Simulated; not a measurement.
# Mg/Li₂O/HfC, plane by plane

A film of Li₂O between Mg and HfC, with empty space beyond the electrodes. The atoms were relaxed with PBE.

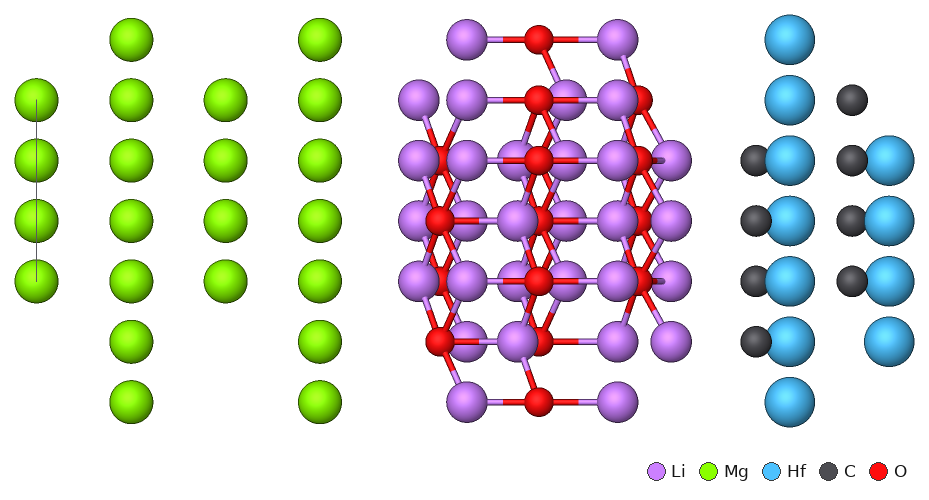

Li₂O has the fluorite structure here. Left to right the picture shows four planes of Mg, nine planes that each hold Li or O, and four planes of HfC. From its first to its last plane the Li₂O film measures 6.84 Å. Next to it the electrodes' nearest planes stand 2.68 Å away on the left and 2.30 Å on the right. To share one net in the plane, the materials are stretched (+) or compressed (−) along the interface: Mg by +2.6 % and HfC by −0.4 %.

| plane | atoms | distance to the next (Å) |
| --- | --- | --- |
| 1 | 1 Mg | 2.57 |
| 2 | 1 Mg | 2.56 |
| 3 | 1 Mg | 2.56 |
| 4 | 1 Mg | 2.68 |
| 5 | 1 Li | 0.58 |
| 6 | 1 O | 0.73 |
| 7 | 1 Li | 1.37 |
| 8 | 1 Li | 0.58 |
| 9 | 1 O | 0.75 |
| 10 | 1 Li | 1.39 |
| 11 | 1 Li | 0.55 |
| 12 | 1 O | 0.90 |
| 13 | 1 Li | 2.30 |
| 14 | 1 C | 0.91 |
| 15 | 1 Hf | 1.69 |
| 16 | 1 C | 1.00 |
| 17 | 1 Hf |  |

Cost of the run (relaxation of atoms, PBE, Li6Hf2Mg4C2O3, 17 atoms, k-mesh 8×8×1, cutoff 420 eV): 68 s of wall time on 4 threads of Arm Neoverse V1, shared host.
